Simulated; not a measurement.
**ZnOs₃: single-point calculation**

System: ZnOs₃ (Pm-3m, 4 atoms in the cell).
Method: DFT PBE, scalar-relativistic, plane waves, PAW, no spin polarisation.

The structure was made by swapping elements on the sites of another compound; it need not be a known phase. It belongs to a series of runs on one base structure; here: Cu3Au (L1_2) type (Pm-3m, No. 221).

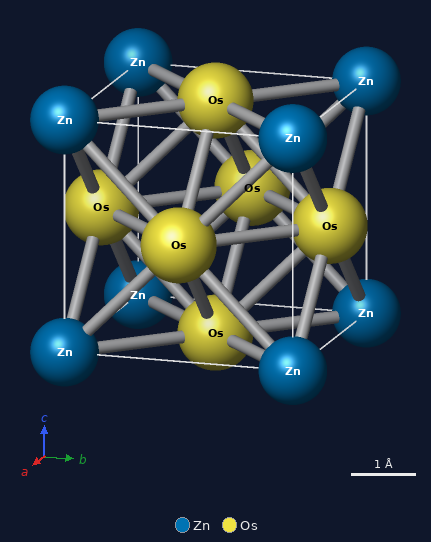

Fig. 1: The structure (ball-and-stick view of the cell of the calculation, seen slightly off an axis).

## The input
```yaml
crystal:
  lattice:
    - [3.7512703461, 0.0, 0.0]
    - [0.0, 3.7512703461, 0.0]
    - [0.0, 0.0, 3.7512703461]
  atoms:
    - { symbol: Zn, position: [0.0, 0.0, 0.0] }
    - { symbol: Os, position: [0.0, 0.5, 0.5] }
    - { symbol: Os, position: [0.5, 0.0, 0.5] }
    - { symbol: Os, position: [0.5, 0.5, 0.0] }
basis:
  ecutwfc: 420
kpoints:
  mp_grid: { grid: [6, 6, 6] }
hamiltonian:
  xc: pbe
scf:
  occupations: { method: gaussian, width: 0.1 }
  lower_state_search: "off"
output:
  forces: true
  stress: true
  eigenvalues: true
```

Run as:
```bash
dft run input.yaml --threads 1 --pin off --max-ram 2560MiB --backend cpu --events-out ev --progress --plain --runs-dir out
```

## Output
```
Engine: dft, aarch64-unknown-linux-gnu
Pseudopotentials: kind: paw
Pseudopotential: Zn, paw, valence charge 12, recommended cutoff 420 eV (normal), Zn.paw
Pseudopotential: Os, paw, valence charge 16, recommended cutoff 420 eV (normal), Os.paw
Functional definition: PBE
  parameter kappa = 0.804
  parameter beta = 0.06672455060314922
  exchange = pbe_x(kappa = kappa, mu = beta*pi^2/3)
  correlation = pbe_c(beta = beta)
Crystal: 4 atoms, lattice volume = 52.788 Å³
Basis set: ecut = 420 eV, 1021 PW (Γ), exchange–correlation on 54×54×54 points (8 copies of the dense FFT grid, shifted against one another)
Bands: 36, of which v1, the nominal top of the filled ones, is band 30 counted from 1 (29 counted from 0)
Symmetry: 48 space group operations
Space group: Pm-3m (ITA 221), of the structure as read, at distance tolerance 3.8e-5 Å
k-points: 20 of 216
Non-local potential: Zn, projectors of the file, l = 0: 2, l = 1: 2, l = 2: 3, l = 3: 1
Non-local potential: Os, projectors of the file, l = 0: 3, l = 1: 2, l = 2: 2, l = 3: 1
PAW form: soft (Blöchl's): semilocal exchange-correlation on the pseudo side does not see the compensation charge
PAW one-centre angular grid: Zn, 590 points (default); XC on 64 Gauss nodes
PAW one-centre angular grid: Os, 590 points (default); XC on 64 Gauss nodes
Initial density: superposition of atomic densities (neutral atoms: chi_scale 0, normalization atom), corrected by the library's trained network
Initial wavefunctions: pseudopotential atomic-orbital guess
Functional: x = pbe(κ = 0.804, μ = 0.2195149727645171), c = pbe(β = 0.06672455060314922)
SCF iter   1: F=—  HF=-37470.068120 eV  |F-HF|=—  |Δ(HF+E_count)|=         —  Δρ=6.31e-3  dr2=7.95e-3  ethr=1.77e-3  ⟨swp⟩=5.2  Hψ=2503  notcnv=0
preconditioner: auto → Kerker (q_TF=auto, 2.787 Å⁻¹)  [metal: Δε(μ)=0.000 eV  Ē_g=7.396 eV  σ=0.100 eV  W_gap=0.00  n_scr=18 (ndim 8)  ℏωp=30.7 eV  f_vac=0.000  D(μ)=4.52/eV (n_scr^D=56)]
SCF iter   2: F=—  HF=-37470.068695 eV  |F-HF|=—  |Δ(HF+E_count)|=   5.74e-4  Δρ=3.14e-3  dr2=1.90e-3  ethr=1.33e-5  ⟨swp⟩=2.0  Hψ=1091  notcnv=0
SCF iter   3: F=—  HF=-37470.068714 eV  |F-HF|=—  |Δ(HF+E_count)|=   1.97e-5  Δρ=9.00e-4  dr2=1.97e-4  ethr=3.16e-6  ⟨swp⟩=2.9  Hψ=1281  notcnv=0
SCF iter   4: F=—  HF=-37470.068637 eV  |F-HF|=—  |Δ(HF+E_count)|=   7.70e-5  Δρ=2.44e-4  dr2=2.33e-5  ethr=3.28e-7  ⟨swp⟩=2.0  Hψ=1038  notcnv=0
SCF iter   5: F=—  HF=-37470.068652 eV  |F-HF|=—  |Δ(HF+E_count)|=   1.46e-5  Δρ=7.64e-5  dr2=3.44e-6  ethr=3.88e-8  ⟨swp⟩=2.0  Hψ=894  notcnv=0
SCF iter   6: F=—  HF=-37470.068651 eV  |F-HF|=—  |Δ(HF+E_count)|=   7.51e-7  Δρ=1.76e-5  dr2=2.64e-7  ethr=5.74e-9  ⟨swp⟩=2.0  Hψ=922  notcnv=0
SCF iter   7: F=-37470.068651 eV  HF=-37470.068651 eV  |F-HF|=5.32e-9  |Δ(HF+E_count)|=   4.30e-8  Δρ=5.59e-6  dr2=1.28e-8  ethr=1.67e-10  ⟨swp⟩=5.3  Hψ=2488  notcnv=0
SCF 1 converged in 7 iterations: F = -37470.068651 eV  dr2 = 1.28e-8
  greatest PAW one-centre occupation: 1.000 electrons in one spin orbital (limit 2), on the Os atom at site 1 (counted from 0), in its partial waves of l = 0
SCF converged after 7 iterations
Free energy (F): -37470.068651 eV
Harris-Foulkes:  -37470.068651 eV  (|F-HF|=5.32e-9)
Internal energy: -37470.046550 eV  (E = F + TS)
E sigma→0 (E₀):  -37470.057601 eV
Entropy (-TS):   -0.022101 eV (-5.525 meV/atom)
Fermi energy:    24.037946 eV
--- Per-component energies (eV) ---
  E_band       = -77.185499
  E_kinetic    = 1832.012848
  E_local      = -3682.362793  (includes V_loc(G=0)·N_el)
  E_nonlocal   = 605.926855
  E_hartree    = 1548.703102
  E_xc         = -942.584372
  E_vxc        = -911.194402  (∫ρ·V_xc dr)
  E_paw        = -28860.046735  (= ΣΔE_a)
  E_vpaw       = -1018.976685  (= ΣTr[D̂ρ^β])
  E_aug_tail   = -0.000568  (compensation charges beyond the density's cutoff)
  E_ewald      = -7971.694888
  E_smearing   = -0.022101  (= −TS)
  E_closure    = 0.000000  (closes the sum)
  Σ components = -37470.068651   (vs F -37470.068651, Δ=0.00e0)
--- Forces (eV/Å), atoms counted from 1 ---
  atom   1  Zn    -0.00000000     0.00000000     0.00000000
  atom   2  Os     0.00000000     0.00000000     0.00000000
  atom   3  Os     0.00000000    -0.00000000    -0.00000000
  atom   4  Os     0.00000000    -0.00000000    -0.00000000
  max |Σ_I F_I| component: 1.57e-28 eV/Å
--- Stress (GPa, compression-positive) ---
       28.906081       0.000000      -0.000000
        0.000000      28.906081       0.000000
        0.000000       0.000000      28.906081
  P = ⅓ Tr σ = 28.9061 GPa (289.061 kbar)
--- Band table (eV; the first three rows and the last of 20) ---
  k-point 0: bands = ["-62.2758", "-62.1440", "-62.1440", "-22.1649", "-22.1649", "-22.1649", "-21.5938", "-21.5938", "-21.5938", "-21.2839", "-21.2839", "-21.2839", "12.6901", "15.5373", "15.5373", "15.7851", "15.8677", "15.8677", "15.8677", "18.6073", "18.6073", "18.6073", "19.3359", "19.3359", "23.5028", "23.5028", "23.5028", "25.1548", "25.1548", "25.1548", "25.3556", "25.3556", "26.9294", "27.7145", "27.7145", "27.7145"]
  k-point 1: bands = ["-62.2681", "-62.1518", "-62.1440", "-22.1325", "-22.1325", "-22.1122", "-21.6051", "-21.6051", "-21.5979", "-21.3498", "-21.3079", "-21.3079", "13.1072", "15.6529", "15.6919", "15.9397", "15.9922", "15.9922", "16.1049", "18.5925", "18.7642", "18.7642", "19.0621", "19.5719", "22.6022", "22.6022", "23.2885", "23.9303", "24.8912", "25.1542", "25.1542", "25.3266", "26.3485", "27.7164", "28.2228", "28.2228"]
  k-point 2: bands = ["-62.2480", "-62.1718", "-62.1438", "-22.0549", "-22.0549", "-21.9644", "-21.6416", "-21.6416", "-21.6062", "-21.5242", "-21.3551", "-21.3551", "14.2530", "15.8742", "15.9912", "16.0947", "16.2710", "16.2710", "16.8924", "18.1788", "18.5567", "19.1193", "19.1193", "20.3128", "21.6115", "21.6115", "22.3452", "22.8751", "23.4091", "24.0305", "24.0305", "24.5935", "25.5679", "27.7204", "30.1742", "30.1742"]
  k-point 19: bands = ["-62.1874", "-62.1874", "-62.1874", "-22.4831", "-22.0630", "-22.0630", "-22.0630", "-21.3366", "-21.3366", "-21.2927", "-21.2927", "-21.2927", "15.4887", "15.5556", "15.5556", "15.5556", "16.5402", "16.5402", "18.0879", "18.0879", "18.0879", "20.8144", "20.8144", "20.8144", "22.4856", "22.4856", "22.4856", "23.1906", "23.1906", "23.1906", "24.0072", "24.3811", "24.3811", "26.9564", "26.9564", "26.9564"]
```

## Summary

```csv
quantity,value
outcome,converged
space group (tolerance 0.01 Å),Pm-3m (221)
electrons treated,60
free energy,−37470.0687 eV
Fermi energy,24.038 eV
gap on the k-point mesh,none (metallic)
pressure,28.91 GPa
largest force (length of the vector),under 0.001 eV/Å
hardware,"1 thread of Arm Neoverse V2, 24 GiB of memory available, shared host"
wall time,2.2 s
peak memory,0.32 GiB
```

Spin–orbit coupling is left out, which matters for Os. The cell is under a pressure of 29 GPa at this level, so it is not at its equilibrium volume.
